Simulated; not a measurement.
## Geometry relaxation of BNH6

The run: geometry relaxation of BNH6. Method and program: B3LYP/def2-SVP, RKS.

The geometry comes from this level: PBE0-D4/def2-TZVP.

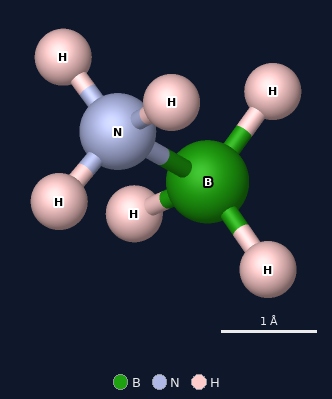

Figure 1. The input geometry (ball-and-stick view, seen at a tilt). Bond lengths as drawn: B–H 1.21 Å, B–N 1.64 Å and H–N 1.01 Å.

## Results in brief

| quantity | value |
| --- | --- |
| outcome | converged |
| total energy | −83.156574 hartree |
| basis functions | 58 |
| largest force | 0.000 eV/Å |
| SCF solution under orbital rotations | stable |
| dipole moment | 5.67 D |
| hardware | 1 thread of Arm Neoverse V2, 24 GiB of memory available, shared host |
| wall time | 6 s |
| peak memory | 0.11 GiB |

## Input file
```yaml
basis:
  gaussian:
    orbitals: def2-SVP
crystal:
  periodic: [false, false, false]
  atoms:
    - symbol: B
      position_ang: [-0.191300, 0.250800, -0.775400]
    - symbol: "N"
      position_ang: [0.206500, -0.255100, 0.731700]
    - symbol: H
      position_ang: [-0.078200, -0.728400, -1.481000]
    - symbol: H
      position_ang: [-1.332600, 0.649700, -0.687200]
    - symbol: H
      position_ang: [0.604400, 1.126600, -1.038400]
    - symbol: H
      position_ang: [0.140800, 0.507000, 1.398700]
    - symbol: H
      position_ang: [1.156600, -0.611300, 0.755300]
    - symbol: H
      position_ang: [-0.414000, -0.996500, 1.040500]
hamiltonian:
  xc: {name: B3LYP}
relax: {}
```

Launched with:
```bash
dft run in.yaml --threads 1 --pin off --max-ram 3480MiB --events-out events.jsonl --progress --plain --runs-dir runs
```

## Log
```
The last accepted step is kept in runs//last_step.txt (removed where the run ends without a failure and the disk answers)
Functional definition: B3LYP
  name "B3LYP"
  parameter a0 = 0.2
  parameter ax = 0.72
  parameter ac = 0.81
  exchange = (1 - a0 - ax)*slater_x + ax*b88_x + a0*exact_x
  correlation = (1 - ac)*vwn_rpa_c + ac*lyp_c
647 factors; integrals over basis functions are off by at most 3.7e-4 eV
mean field evaluation 1: about -2257.8765 eV, gradient 4.4e1 eV
mean field evaluation 2: about -2256.0526 eV, gradient 5.4e1 eV
mean field evaluation 4: about -2262.7924 eV, gradient 1.3e0 eV
mean field evaluation 8: about -2262.7960 eV, gradient 2.7e-3 eV
mean field -2262.79600747 eV, -83.1562194962 hartree, gradient 2.6e-5 eV, S^2 0.000000; 0 other end points of the search recorded, 0 dependent functions left out
the calculation of the forces begins
reference -2262.79622670 eV, -83.1562275530 hartree; 9, 9 occupied and 49, 49 virtual orbitals, 647 factors
relax step   1: F+E_penalty+E_count = -2262.79600747 eV  Δ(F+E_penalty+E_count) = +0.000e0 eV  max|allowed force component| = 3.118e-1 eV/Å  Δτ_max = 0.0000 Å  (20 SCF iters, accepted)
these checks for a lower state are left out or cut short: starts, cluster_reference, orbital_swaps, neighbouring_geometries, increment
647 factors; integrals over basis functions are off by at most 3.9e-4 eV
mean field evaluation 16: about -2262.8043 eV, gradient 8.6e-6 eV
mean field -2262.80434269 eV, -83.1565258099 hartree, gradient 2.3e-5 eV, S^2 0.000000; 0 other end points of the search recorded, 0 dependent functions left out
the calculation of the forces begins
reference -2262.80456286 eV, -83.1565339012 hartree; 9, 9 occupied and 49, 49 virtual orbitals, 647 factors
relax step   2: F+E_penalty+E_count = -2262.80434269 eV  Δ(F+E_penalty+E_count) = -8.335e-3 eV  max|allowed force component| = 7.770e-2 eV/Å  Δτ_max = 0.0101 Å  (22 SCF iters, accepted)
these checks for a lower state are left out or cut short: starts, cluster_reference, orbital_swaps, neighbouring_geometries, increment
647 factors; integrals over basis functions are off by at most 3.9e-4 eV
mean field -2262.80527618 eV, -83.1565601151 hartree, gradient 2.3e-5 eV, S^2 0.000000; 0 other end points of the search recorded, 0 dependent functions left out
the calculation of the forces begins
reference -2262.80549691 eV, -83.1565682267 hartree; 9, 9 occupied and 49, 49 virtual orbitals, 647 factors
relax step   3: F+E_penalty+E_count = -2262.80527618 eV  Δ(F+E_penalty+E_count) = -9.335e-4 eV  max|allowed force component| = 3.693e-2 eV/Å  Δτ_max = 0.0092 Å  (22 SCF iters, accepted)
these checks for a lower state are left out or cut short: starts, cluster_reference, orbital_swaps, neighbouring_geometries, increment
647 factors; integrals over basis functions are off by at most 3.9e-4 eV
mean field -2262.80543672 eV, -83.1565660149 hartree, gradient 2.4e-5 eV, S^2 0.000000; 0 other end points of the search recorded, 0 dependent functions left out
the calculation of the forces begins
reference -2262.80565734 eV, -83.1565741226 hartree; 9, 9 occupied and 49, 49 virtual orbitals, 647 factors
relax step   4: F+E_penalty+E_count = -2262.80543672 eV  Δ(F+E_penalty+E_count) = -1.605e-4 eV  max|allowed force component| = 1.448e-2 eV/Å  Δτ_max = 0.0031 Å  (19 SCF iters, accepted)
these checks for a lower state are left out or cut short: starts, cluster_reference, orbital_swaps, neighbouring_geometries, increment
647 factors; integrals over basis functions are off by at most 3.9e-4 eV
mean field evaluation 32: about -2262.8054 eV, gradient 1.8e-5 eV
mean field -2262.80544591 eV, -83.1565663526 hartree, gradient 1.8e-5 eV, S^2 0.000000; 0 other end points of the search recorded, 0 dependent functions left out
the calculation of the forces begins
reference -2262.80566655 eV, -83.1565744609 hartree; 9, 9 occupied and 49, 49 virtual orbitals, 647 factors
relax step   5: F+E_penalty+E_count = -2262.80544591 eV  Δ(F+E_penalty+E_count) = -9.191e-6 eV  max|allowed force component| = 2.038e-4 eV/Å  Δτ_max = 0.0007 Å  (16 SCF iters, accepted)
```

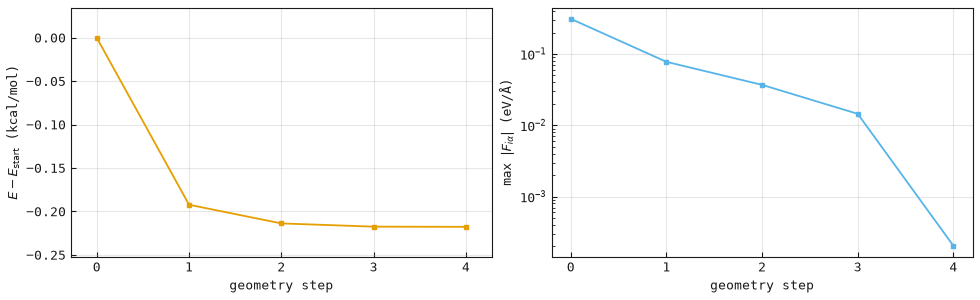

Figure 2. Progress of the relaxation, step by step (the first geometry is step 0 here and step 1 in the log).

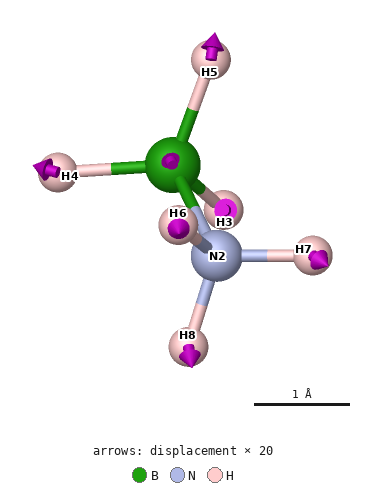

Figure 3. The starting structure with the displacements as pink arrows, magnified 20 times (ball-and-stick view, seen at an oblique angle). The two geometries are laid on each other by the best rigid fit. The largest moves after the best rigid fit, 0.015 Å, are those of H3, H4 and H5. By element the largest moves are H 0.015 Å, B 0.010 Å, N 0.004 Å. Among the contacts that change: B1–N2 1.639 → 1.653 Å, B1–H3 1.212 → 1.223 Å, N2–H6 1.015 → 1.023 Å. After 4 geometry steps the energy has fallen by 0.22 kcal/mol. The largest force component goes from 0.31 to 0.0002 eV/Å. (Atoms are counted from 1 in the order of the input.)

```
647 factors; integrals over basis functions are off by at most 3.9e-4 eV
mean field -2262.80544591 eV, -83.1565663526 hartree, gradient 1.8e-5 eV, S^2 0.000000; 1 other end points of the search recorded, 0 dependent functions left out
the calculation of the forces begins
reference -2262.80566655 eV, -83.1565744609 hartree; 9, 9 occupied and 49, 49 virtual orbitals, 647 factors
Total energy: -2262.80566655 eV, -83.1565744609 hartree
Atom 0 at    -0.193798     0.253952    -0.784797 Å, force     0.000018     0.000043     0.000067 eV/Å
Atom 1 at     0.207399    -0.256228     0.735051 Å, force    -0.000063     0.000011    -0.000204 eV/Å
Atom 2 at    -0.079284    -0.735402    -1.494186 Å, force     0.000005     0.000038     0.000119 eV/Å
Atom 3 at    -1.344903     0.656072    -0.693007 Å, force     0.000066    -0.000042     0.000035 eV/Å
Atom 4 at     0.610349     1.136763    -1.047778 Å, force    -0.000016    -0.000060     0.000033 eV/Å
Atom 5 at     0.142494     0.507611     1.412089 Å, force    -0.000005    -0.000037    -0.000065 eV/Å
Atom 6 at     1.164334    -0.615955     0.765181 Å, force    -0.000033     0.000029     0.000005 eV/Å
Atom 7 at    -0.414389    -1.004013     1.051648 Å, force     0.000028     0.000018     0.000010 eV/Å
Dipole moment:     0.286587    -0.364439     1.085677 e Å
```

## Trajectory as extended XYZ (Å, eV, eV/Å), 5 frames, from step=1 to step=5
```
8
Properties=species:S:1:pos:R:3:forces:R:3 step=1 energy=-2262.79601
B    -0.1913    0.2508   -0.7754   -0.0004  -0.0015   0.0018
N     0.2065   -0.2551    0.7317   -0.0548   0.0707  -0.2165
H    -0.0782   -0.7284   -1.4810    0.0200  -0.1893  -0.1466
H    -1.3326    0.6497   -0.6872   -0.2263   0.0813   0.0090
H     0.6044    1.1266   -1.0384    0.1549   0.1755  -0.0605
H     0.1408    0.5070    1.3987   -0.0138   0.2353   0.2455
H     1.1566   -0.6113    0.7553    0.3118  -0.1239   0.0376
H    -0.4140   -0.9965    1.0405   -0.1914  -0.2481   0.1297
8
Properties=species:S:1:pos:R:3:forces:R:3 step=2 energy=-2262.80434
B    -0.1921    0.2519   -0.7785   -0.0160   0.0194  -0.0592
N     0.2073   -0.2561    0.7346   -0.0151   0.0199  -0.0603
H    -0.0790   -0.7324   -1.4902    0.0093  -0.0616  -0.0318
H    -1.3405    0.6539   -0.6918   -0.0651   0.0204   0.0154
H     0.6077    1.1333   -1.0452    0.0504   0.0489  -0.0056
H     0.1417    0.5087    1.4073    0.0004   0.0508   0.0728
H     1.1625   -0.6146    0.7608    0.0777  -0.0341   0.0233
H    -0.4154   -1.0019    1.0473   -0.0416  -0.0636   0.0453
8
Properties=species:S:1:pos:R:3:forces:R:3 step=3 energy=-2262.80528
B    -0.1944    0.2547   -0.7870    0.0097  -0.0122   0.0369
N     0.2069   -0.2555    0.7330    0.0095  -0.0124   0.0362
H    -0.0785   -0.7374   -1.4928   -0.0062   0.0155  -0.0129
H    -1.3457    0.6557   -0.6906    0.0053   0.0029  -0.0203
H     0.6119    1.1371   -1.0458   -0.0124  -0.0015  -0.0172
H     0.1425    0.5072    1.4114   -0.0026   0.0059  -0.0063
H     1.1636   -0.6157    0.7649    0.0013   0.0017  -0.0087
H    -0.4141   -1.0034    1.0512   -0.0047   0.0001  -0.0076
8
Properties=species:S:1:pos:R:3:forces:R:3 step=4 energy=-2262.80544
B    -0.1939    0.2541   -0.7851    0.0008  -0.0011   0.0031
N     0.2075   -0.2564    0.7355   -0.0038   0.0049  -0.0145
H    -0.0794   -0.7351   -1.4947    0.0007  -0.0007   0.0027
H    -1.3450    0.6562   -0.6936    0.0009  -0.0009   0.0026
H     0.6101    1.1369   -1.0484    0.0005  -0.0011   0.0027
H     0.1427    0.5072    1.4125   -0.0011   0.0073   0.0041
H     1.1643   -0.6161    0.7658    0.0078  -0.0025  -0.0016
H    -0.4141   -1.0040    1.0522   -0.0059  -0.0058   0.0008
8
Properties=species:S:1:pos:R:3:forces:R:3 step=5 energy=-2262.80545
B    -0.1938    0.2540   -0.7848    0.0000   0.0000   0.0001
N     0.2074   -0.2562    0.7351   -0.0001   0.0000  -0.0002
H    -0.0793   -0.7354   -1.4942    0.0000   0.0000   0.0001
H    -1.3449    0.6561   -0.6930    0.0001   0.0000   0.0000
H     0.6103    1.1368   -1.0478    0.0000  -0.0001   0.0000
H     0.1425    0.5076    1.4121    0.0000   0.0000  -0.0001
H     1.1643   -0.6160    0.7652    0.0000   0.0000   0.0000
H    -0.4144   -1.0040    1.0516    0.0000   0.0000   0.0000
```
